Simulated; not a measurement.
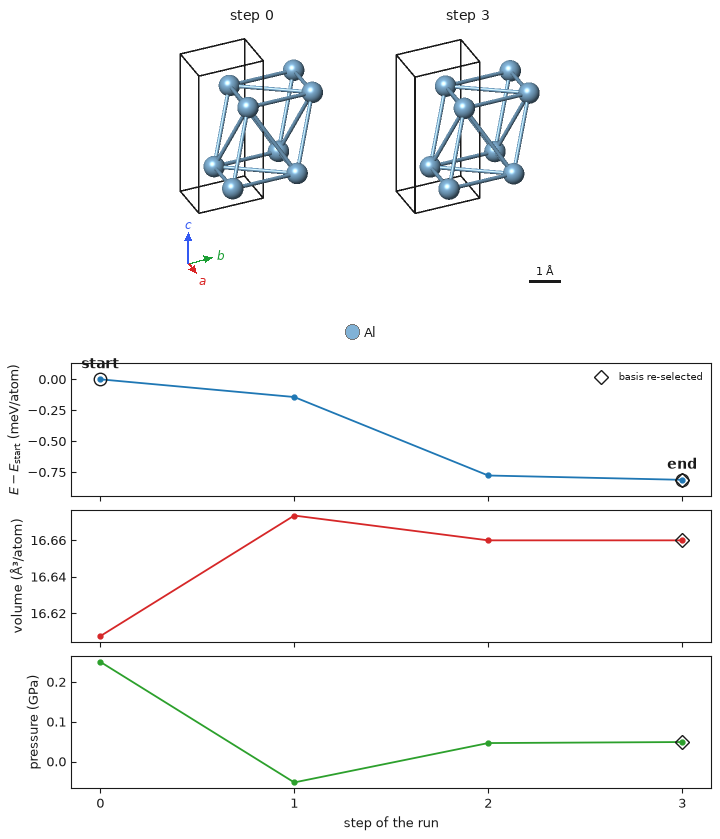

First and last geometry of a relaxation of crystalline Al (built on the hcp type) (coarse preliminary run), with the history of the run. The picture is a ball-and-stick view of the cell of the calculation, repeated 2 × 2 × 1 with one cell outlined, seen slightly off an axis.

The calculation used an electronic-structure code, DFT PBE, scalar-relativistic, plane waves, PAW. Set-up: plane-wave cutoff 420 eV; k-point mesh 8 × 8 × 4; occupations gaussian; smearing width 0.05 eV; no spin polarisation; cell and atoms relaxed; force threshold 0.03 eV/Å; at most 60 steps.

Question: Did the run converge, and what did it change?

Answer: It converged. Over 2 accepted moves (3 points after the start) the energy falls by 0.8 meV per atom. All forces vanish by symmetry, so only the cell relaxes. The pressure goes from 0.25 to 0.05 GPa. At 1 point the geometry stayed and the basis and grid were re-selected for the new cell (energy shift of less than 0.05 meV per atom at most each time). The atoms keep their places relative to the cell (all moves are under 0.005 Å). Cell: a = b 2.864 → 2.878 Å (+0.5 %), c 4.677 → 4.647 Å (−0.7 %). Volume +0.3 %. Some distances before and after: Al–Al 2.864 → 2.878 Å, Al–Al 2.864 → 2.856 Å. The space group stays P6_3/mmc (No. 194).

Run time: the PBE cell relaxation behind this (2 atoms in its input) took 1.1 s (wall time) on 2 threads (processor not recorded). The program was a development build.
